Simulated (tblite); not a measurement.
**IPEA1-xTB run of CuNH3Cl (SMILES [NH3+][Cu-][Cl])**

What is the vertical ionisation energy of CuNH3Cl at IPEA1-xTB? 

Program for the calculation: tblite 0.8.0.

16 further runs of the same task are left out: 16 set aside as unsound or not needed.

## 1. The structure to begin with

The species is CuNH3Cl (6 atoms), meant as a singlet with charge 0. As SMILES, `[NH3+][Cu-][Cl]`. The shape comes from GFN2-xTB, which is rough for such elements, and wasn't checked as a minimum.

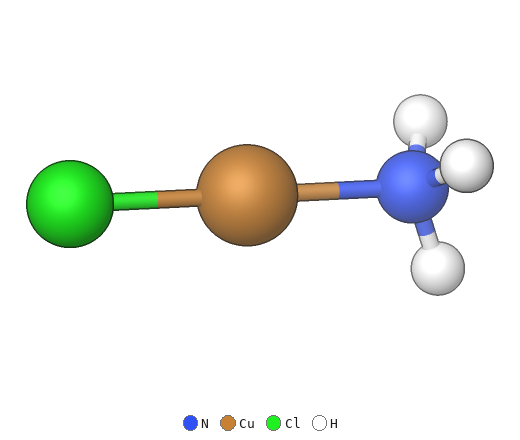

Viewed from a chosen angle; nitrogen blue, copper orange, chlorine green, hydrogen white.

## 2. Energy and forces at IPEA1-xTB

File geom.xyz:

```xyz
6
start geometry
N     -0.773870    -0.046980     0.231330
Cu     1.053650     0.062130    -0.316490
Cl     3.011170     0.180940    -0.901370
H     -1.102290    -1.003480     0.132760
H     -1.337810     0.567240    -0.349330
H     -0.850860     0.240160     1.203090
```

File xtb_job.py:

```python
"""IPEA1-xTB energy and gradient"""
import json
import numpy as np
from tblite.interface import Calculator
from tblite.interface import symbols_to_numbers

symbols = list(map(str, np.loadtxt("geom.xyz", skiprows=2, usecols=0, dtype=str, ndmin=1)))
numbers = np.array(symbols_to_numbers(symbols))
positions = np.loadtxt("geom.xyz", skiprows=2, usecols=(1, 2, 3), ndmin=2) / 0.529177210903

tb = Calculator("IPEA1-xTB", numbers, positions, charge=0, uhf=0)
tb.set("accuracy", 0.1)
tb.add("spin-polarization", 1.0)
sp = tb.singlepoint()

print(f"Energy: {sp.get('energy'):.8f} Eh")
eps = np.atleast_2d(sp.get("orbital-energies")) * 27.211386
occ = np.atleast_2d(sp.get("orbital-occupations"))
filled = occ.sum(axis=0) if eps.shape[0] == 1 else occ[0]
homo = np.nonzero(filled > 0.5)[0].max()
print(f"HOMO {eps[0, homo]:.4f} eV")
if homo + 1 < eps.shape[1]:
    print(f"LUMO {eps[0, homo + 1]:.4f} eV, gap {eps[0, homo + 1] - eps[0, homo]:.4f} eV")
mu = sp.get("dipole") * 2.541746
print(f"Dipole moment: {np.linalg.norm(mu):.4f} D, components " + " ".join(f"{c:.4f}" for c in mu))
q = sp.get("charges")
g = sp.get("gradient")
print("atom     charge      dE/dx        dE/dy        dE/dz   (Eh/bohr)")
for i, s in enumerate(symbols):
    print(f"{s:<2}{i + 1:<3} {q[i]:9.4f} {g[i, 0]:12.7f} {g[i, 1]:12.7f} {g[i, 2]:12.7f}")
print(f"gradient norm {np.linalg.norm(g):.6f} Eh/bohr")
out = {k: np.asarray(sp.get(k)).tolist() for k in ("energy", "gradient", "charges", "dipole", "orbital-energies", "orbital-occupations")}
out.update(symbols=symbols, positions=(positions * 0.529177210903).tolist())
json.dump(out, open("results.json", "w"))
```

On the command line:

```
$ python xtb_job.py
```

Log:

```text
------------------------------------------------------------
  cycle        total energy    energy error   density error
------------------------------------------------------------
      1     -14.33854498053  -1.4423186E+01   4.2150653E-01
      2     -14.45092743356  -1.1238245E-01   2.1283288E-01
      3     -14.45118129584  -2.5386228E-04   9.9426737E-02
      4     -14.45964229654  -8.4610007E-03   9.3948656E-03
      5     -14.45994484634  -3.0254980E-04   2.4495491E-03
      6     -14.45996286348  -1.8017140E-05   1.0153011E-03
      7     -14.45996557800  -2.7145185E-06   2.2568568E-04
      8     -14.45996571169  -1.3369089E-07   7.5824029E-05
      9     -14.45996573890  -2.7215295E-08   1.6163974E-06
------------------------------------------------------------

 total:                                   0.009 sec
Energy: -14.45996574 Eh
HOMO -10.8979 eV
LUMO -7.4979 eV, gap 3.4000 eV
Dipole moment: 9.7672 D, components -9.3406 -0.5553 2.8006
atom     charge      dE/dx        dE/dy        dE/dz   (Eh/bohr)
N 1     -0.2975   -0.0058897   -0.0003734    0.0017028
Cu2      0.1427   -0.0373767   -0.0022145    0.0112082
Cl3     -0.3724    0.0048869    0.0003051   -0.0014503
H 4      0.1757    0.0127300   -0.0036305   -0.0047596
H 5      0.1757    0.0116930    0.0036877   -0.0069518
H 6      0.1757    0.0139565    0.0022256    0.0002506
gradient norm 0.046773 Eh/bohr
```

Run time: 0.35 s. Hardware: 1 thread of Intel Xeon at 2.70GHz, shared host.

## 3. The doublet cation

File job.py:

```python
# IPEA1-xTB energy and gradient with ASE
import json
import numpy as np
from ase import Atoms
from ase.units import Bohr
from tblite.ase import TBLite
from ase.units import Hartree
from ase.units import Debye

mol = Atoms(["N", "Cu", "Cl", "H", "H", "H"], positions=Bohr * np.array([
    [-1.462402, -0.088779, 0.437150],
    [1.991110, 0.117409, -0.598079],
    [5.690287, 0.341927, -1.703342],
    [-2.083026, -1.896302, 0.250880],
    [-2.528095, 1.071928, -0.660138],
    [-1.607892, 0.453837, 2.273511],
]))
start = mol.get_positions()

mol.calc = TBLite(
    method="IPEA1-xTB",
    charge=1,
    multiplicity=2,
    accuracy=0.1,
    spin_polarization=1.0,
)
print(f"Potential energy: {mol.get_potential_energy() / Hartree:.6f} Eh")
print(f"Dipole: {np.linalg.norm(mol.get_dipole_moment()) / Debye:.4f} D")
for a, q in zip(mol, mol.get_charges()):
    print(f"{a.symbol}{a.index + 1} {q:+.4f}")
print("Forces (eV/angstrom):")
for a, F in zip(mol, mol.get_forces()):
    print(f"{a.symbol:<2} {F[0]:11.6f} {F[1]:11.6f} {F[2]:11.6f}")
json.dump(dict(energy=mol.get_potential_energy(), forces=mol.get_forces().tolist(), dipole=mol.get_dipole_moment().tolist(), charges=mol.get_charges().tolist(),
               symbols=mol.get_chemical_symbols(), start=start.tolist(), final=mol.positions.tolist()), open("results.json", "w"))
```

On the command line:

```
$ python job.py
```

Log:

```text
------------------------------------------------------------
  cycle        total energy    energy error   density error
------------------------------------------------------------
      1     -13.09877238633  -1.3183414E+01   5.0077671E-01
      2     -13.53489636025  -4.3612397E-01   3.6135762E-01
      3     -13.94258079205  -4.0768443E-01   2.2401032E-01
      4     -13.96637268043  -2.3791888E-02   8.7704845E-02
      5     -13.96982208382  -3.4494034E-03   2.1351591E-02
      6     -13.97032224225  -5.0015844E-04   1.1044581E-02
      7     -13.97041528373  -9.3041477E-05   5.9215110E-03
      8     -13.97046633457  -5.1050836E-05   1.0304478E-03
      9     -13.97046852799  -2.1934211E-06   2.7698124E-04
     10     -13.97046851375   1.4239964E-08   1.4878803E-04
     11     -13.97046856667  -5.2923712E-08   3.1313501E-05
     12     -13.97046856778  -1.1080115E-09   1.4888394E-05
     13     -13.97046856845  -6.6930461E-10   1.6376767E-06
------------------------------------------------------------

 total:                                   0.011 sec
Potential energy: -13.970469 Eh
Dipole: 3.5789 D
N1 -0.2602
Cu2 +0.6351
Cl3 -0.0882
H4 +0.2378
H5 +0.2378
H6 +0.2378
Forces (eV/angstrom):
N     0.888797    0.054053   -0.263088
Cu    2.696206    0.161364   -0.807318
Cl   -1.415247   -0.086583    0.422197
H    -0.720717   -0.027979    0.220022
H    -0.720938   -0.051286    0.224419
H    -0.728101   -0.049569    0.203768
```

Wall time 0.41 s (1 thread of Intel Xeon at 2.70GHz, shared host).

## 4. Results

Level: IPEA1-xTB.

| quantity | value |
| --- | --- |
| singlet CuNH3Cl: total energy | -14.45997 Eh |
| singlet CuNH3Cl: dipole moment | 9.77 D |
| singlet CuNH3Cl: HOMO energy | -10.90 eV |
| singlet CuNH3Cl: LUMO energy | -7.50 eV |
| singlet CuNH3Cl: HOMO–LUMO gap | 3.40 eV |
| singlet CuNH3Cl: largest force on an atom | 2.010 eV/Å |
| doublet cation: total energy | -13.97047 Eh |
| doublet cation: largest force on an atom | 2.819 eV/Å |
| vertical ionisation energy (to the doublet cation) | 13.320 eV |

In words: The vertical ionisation energy comes to 13.32 eV (307 kcal/mol). The largest force (singlet CuNH3Cl) is 2.01 eV/Å: the shape isn't a stationary point for this species at this level. xTB total energies overstate such differences by several eV unless an empirical shift is taken off; none is applied here. Mulliken charges (doublet cation) run from -0.26 on N1 to +0.64 on Cu2.
